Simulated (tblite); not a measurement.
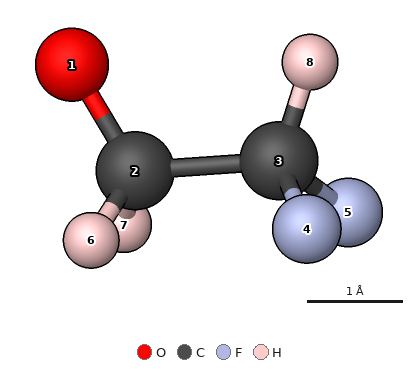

The structure (ball-and-stick view, seen at a tilt; atoms are numbered from 1 in the order of the input).

**Run report: C2H3F2O, frequency calculation**

C2H3F2O, multiplicity 2, SMILES [O]CC(F)F, computed with GFN2-xTB harmonic vibrations, gas phase (tblite 0.8.0).

The input:
```
{"job": {"kind": "ir", "xc": "GFN2-xTB", "basis": "xTB"}, "charge": 0, "multiplicity": 2}
O      0.915041    -1.387730     0.192024
C      0.123113    -0.556327    -0.415895
C     -0.527129     0.545023     0.460832
F     -0.181334     1.771795     0.002635
F     -1.876974     0.477665     0.371952
H      0.638392    -0.061948    -1.280744
H     -0.690056    -1.098248    -0.966205
H     -0.238121     0.467147     1.518315
```

The first line tells a small driver script what to run in tblite; the rest is the geometry in Å.

Machine: 1 CPU thread, shared host.

Run as:
```bash
OMP_NUM_THREADS=1 python <driver script> task.json out
```

What the program printed:
```
mode    cm-1     km/mol
  1      24.4     33.61
  2     316.6      2.01
  3     354.3     47.21
  4     412.2     29.40
  5     564.8      4.01
  6     647.3     34.47
  7     966.9      8.91
  8     989.4    142.26
  9    1079.8     69.34
 10    1084.8     87.51
 11    1191.0     65.75
 12    1214.9      3.29
 13    1245.6     15.19
 14    1258.2     57.63
 15    1347.1     34.18
 16    2563.1      4.31
 17    2657.2      2.59
 18    2924.5     10.81
ZPE 124.664  H(298)-E 141.047  G(298)-E 47.260 kJ/mol  S 314.56 J/(mol K)
```

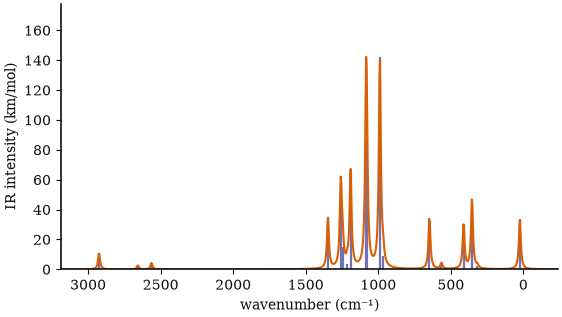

Harmonic infrared spectrum, unscaled: sticks (degenerate modes added up, dark ones marked on the axis) with a Lorentzian envelope of 16 cm⁻¹ full width, scaled to the tallest stick. 18 modes from 24 to 2924 cm⁻¹, none imaginary. The strongest line is at 989 cm⁻¹ (142 km/mol).

Key numbers:

```json
{"quantity": "outcome", "value": "converged"}
{"quantity": "total energy", "value": "−523.5069 eV"}
{"quantity": "zero-point energy", "value": "29.7950 kcal/mol"}
{"quantity": "peak memory", "value": "0.44 GiB"}
```

The GFN2-xTB harmonic vibrations run behind this (8 atoms in its input) took 0.29 s of wall time on one thread of Arm Neoverse N1. The machine was shared, so the time is rough.
